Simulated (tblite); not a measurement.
**CH6BClSi (SMILES BC([SiH3])Cl) at IPEA1-xTB**

What is the energy change on altering one bond length of CH6BClSi at IPEA1-xTB? Input form: a Python script.

The calculation is run with tblite 0.8.0.

31 further runs of the same task are left out: 31 set aside as unsound or not needed.

**1. The system as given**

CH6BClSi has 10 atoms, charge 0, and is taken as a singlet. SMILES: `BC([SiH3])Cl`. Geometry: relaxed at GFN2-xTB.

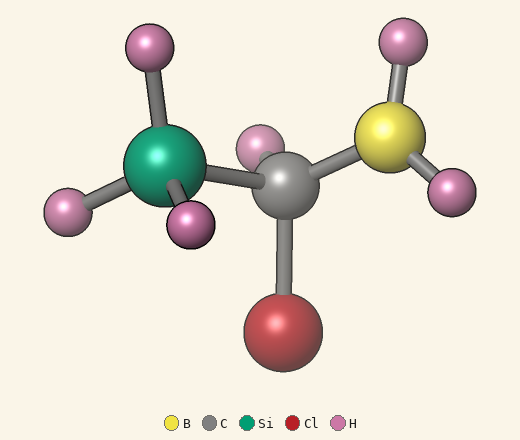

The structure, seen from a chosen angle (boron yellow, carbon grey, silicon teal, chlorine red, hydrogen pink).

**2. Energy and gradient at IPEA1-xTB**

File job.py:

```python
import json
import numpy as np
from tblite.interface import Calculator
from tblite.interface import symbols_to_numbers

geometry = """
B     -0.763090     1.299340    -0.437830
C     -0.648690    -0.228080    -0.349270
Si     0.933500    -0.657170     0.680350
Cl    -0.346490    -1.112290    -1.888550
H     -0.340590     1.891940    -1.350200
H     -1.236980     1.859600     0.472390
H     -1.486850    -0.736540     0.123550
H      0.984890    -2.117120     0.737420
H      0.805990    -0.087030     2.023620
H      2.098320    -0.112660    -0.011470
"""
lines = [l.split() for l in geometry.strip().splitlines()]
symbols = [l[0] for l in lines]
numbers = np.array(symbols_to_numbers(symbols))
positions = np.array([l[1:4] for l in lines], float) / 0.529177210903

xtb = Calculator("IPEA1-xTB", numbers, positions, charge=0, uhf=0)
xtb.set("verbosity", 0)
xtb.set("accuracy", 0.1)
xtb.add("spin-polarization", 1.0)
result = xtb.singlepoint()

print(f"E(total): {result.get('energy') * 27.211386:.8f} eV")
eps = np.atleast_2d(result.get("orbital-energies")) * 27.211386
occ = np.atleast_2d(result.get("orbital-occupations"))
filled = occ.sum(axis=0) if eps.shape[0] == 1 else occ[0]
homo = np.nonzero(filled > 0.5)[0].max()
print(f"HOMO {eps[0, homo]:.4f} eV")
if homo + 1 < eps.shape[1]:
    print(f"LUMO {eps[0, homo + 1]:.4f} eV, gap {eps[0, homo + 1] - eps[0, homo]:.4f} eV")
mu = result.get("dipole") * 2.541746
print(f"Dipole moment: {np.linalg.norm(mu):.4f} D, components " + " ".join(f"{c:.4f}" for c in mu))
q = result.get("charges")
g = result.get("gradient")
print("atom     charge      dE/dx        dE/dy        dE/dz   (Eh/bohr)")
for i, s in enumerate(symbols):
    print(f"{s:<2}{i + 1:<3} {q[i]:9.4f} {g[i, 0]:12.7f} {g[i, 1]:12.7f} {g[i, 2]:12.7f}")
print(f"gradient norm {np.linalg.norm(g):.6f} Eh/bohr")
out = {k: np.asarray(result.get(k)).tolist() for k in ("energy", "gradient", "charges", "dipole", "orbital-energies", "orbital-occupations")}
out.update(symbols=symbols, positions=(positions * 0.529177210903).tolist())
json.dump(out, open("results.json", "w"))
```

Started as:

```bash
$ python job.py
```

Standard output:

```text
E(total): -370.97668525 eV
HOMO -12.3371 eV
LUMO -7.7163 eV, gap 4.6208 eV
Dipole moment: 2.5442 D, components -0.1799 -0.5608 2.4751
atom     charge      dE/dx        dE/dy        dE/dz   (Eh/bohr)
B 1     -0.0667    0.0003856    0.0102126    0.0000449
C 2     -0.0051    0.0055384   -0.0047546    0.0075408
Si3      0.2198   -0.0071373    0.0072610    0.0060917
Cl4     -0.1065   -0.0096428   -0.0021504   -0.0167254
H 5     -0.0138   -0.0043718   -0.0064661    0.0095085
H 6     -0.0175    0.0045735   -0.0069165   -0.0095475
H 7      0.0955    0.0044947    0.0037463   -0.0024312
H 8     -0.0322   -0.0009113   -0.0133136   -0.0002180
H 9     -0.0400   -0.0022335    0.0063583    0.0123747
H 10    -0.0335    0.0093046    0.0060229   -0.0066385
gradient norm 0.040345 Eh/bohr
```

Wall time 0.38 s (1 thread of Intel Xeon at 2.50GHz (Skylake/Cascade Lake), shared host).

**3. The distorted shape at the same level**

File run.py:

```python
# IPEA1-xTB energy and gradient
import json
import numpy as np
from tblite.interface import Calculator

symbols = ["B", "C", "Si", "Cl", "H", "H", "H", "H", "H", "H"]
numbers = np.array([5, 6, 14, 17, 1, 1, 1, 1, 1, 1])
positions = np.array([  # bohr
    [-0.174932, 3.224067, -1.542171],
    [0.041253, 0.337662, -1.374817],
    [3.031158, -0.473201, 0.570882],
    [0.612328, -1.333253, -4.283635],
    [0.623477, 4.343919, -3.266301],
    [-1.070454, 4.282805, 0.177895],
    [-2.809739, -1.391859, 0.233476],
    [3.128272, -3.232106, 0.678729],
    [2.790200, 0.604208, 3.109295],
    [5.232349, 0.555774, -0.736468],
])

tb = Calculator("IPEA1-xTB", numbers, positions, charge=0, uhf=0)
tb.set("verbosity", 0)
tb.set("accuracy", 0.1)
tb.add("spin-polarization", 1.0)
sp = tb.singlepoint()

print(f"Energy: {sp.get('energy') * 27.211386:.8f} eV")
eps = np.atleast_2d(sp.get("orbital-energies")) * 27.211386
occ = np.atleast_2d(sp.get("orbital-occupations"))
filled = occ.sum(axis=0) if eps.shape[0] == 1 else occ[0]
homo = np.nonzero(filled > 0.5)[0].max()
print("  MO   occupation   energy/eV")
for i in range(max(0, homo - 4), min(eps.shape[1], homo + 5)):
    print(f"{i + 1:4d} {filled[i]:10.4f} {eps[0, i]:12.4f}")
mu = sp.get("dipole") * 2.541746
print(f"|mu|: {np.linalg.norm(mu):.4f} D, components " + " ".join(f"{c:.4f}" for c in mu))
q = sp.get("charges")
g = sp.get("gradient")
print("atom     charge      dE/dx        dE/dy        dE/dz   (Eh/bohr)")
for i, s in enumerate(symbols):
    print(f"{s:<2}{i + 1:<3} {q[i]:9.4f} {g[i, 0]:12.7f} {g[i, 1]:12.7f} {g[i, 2]:12.7f}")
print(f"gradient norm {np.linalg.norm(g):.6f} Eh/bohr")
out = {k: np.asarray(sp.get(k)).tolist() for k in ("energy", "gradient", "charges", "dipole", "orbital-energies", "orbital-occupations")}
out.update(symbols=symbols, positions=(positions * 0.529177210903).tolist())
json.dump(out, open("results.json", "w"))
```

Started as:

```bash
$ python run.py
```

Standard output:

```text
Energy: -366.97490338 eV
  MO   occupation   energy/eV
   8     1.0000     -13.6883
   9     1.0000     -13.3927
  10     1.0000     -13.3682
  11     1.0000     -12.6110
  12     1.0000     -12.3724
  13     0.0000      -9.4177
  14     0.0000      -6.9147
  15     0.0000      -6.3629
  16     0.0000      -5.7845
|mu|: 1.7512 D, components 0.3936 -0.3233 1.6755
atom     charge      dE/dx        dE/dy        dE/dz   (Eh/bohr)
B 1     -0.0719    0.0145500    0.0262865   -0.0101098
C 2      0.0217    0.0325137    0.0226378   -0.0031009
Si3      0.1973    0.0121884    0.0105797    0.0049702
Cl4     -0.0698   -0.0007317   -0.0068629   -0.0310300
H 5     -0.0050   -0.0055658   -0.0042325    0.0106472
H 6     -0.0271    0.0030429   -0.0076538   -0.0093075
H 7      0.0771   -0.0633622   -0.0382955    0.0309326
H 8     -0.0448   -0.0011463   -0.0137372    0.0000215
H 9     -0.0463   -0.0020292    0.0061064    0.0130769
H 10    -0.0313    0.0105403    0.0051714   -0.0061002
gradient norm 0.105887 Eh/bohr
```

Wall time 0.43 s (1 thread of Intel Xeon at 2.50GHz (Skylake/Cascade Lake), shared host).

**4. What came out**

At IPEA1-xTB:

```
                                                         quantity         value
                                        first shape: total energy  -13.63314 Eh
                                       first shape: dipole moment        2.54 D
                                         first shape: HOMO energy     -12.34 eV
                                         first shape: LUMO energy      -7.72 eV
                                       first shape: HOMO–LUMO gap       4.62 eV
                            first shape: largest force on an atom    0.999 eV/Å
                                    distorted shape: total energy  -13.48608 Eh
                                   distorted shape: dipole moment        1.75 D
                                     distorted shape: HOMO energy     -12.37 eV
                                     distorted shape: LUMO energy      -9.42 eV
                                   distorted shape: HOMO–LUMO gap       2.95 eV
                        distorted shape: largest force on an atom    4.126 eV/Å
energy change with the C2–H7 bond stretched from 1.088 to 1.959 Å      4.002 eV
```

What this shows: With the C2–H7 bond stretched from 1.088 to 1.959 Å the energy rises by 4.00 eV (92 kcal/mol). The first shape isn't relaxed at this level, so the change isn't measured from a minimum. The largest force (first shape) is 1.00 eV/Å: the shape isn't a stationary point for this species at this level. Mulliken charges (first shape) run from -0.11 on Cl4 to +0.22 on Si3.
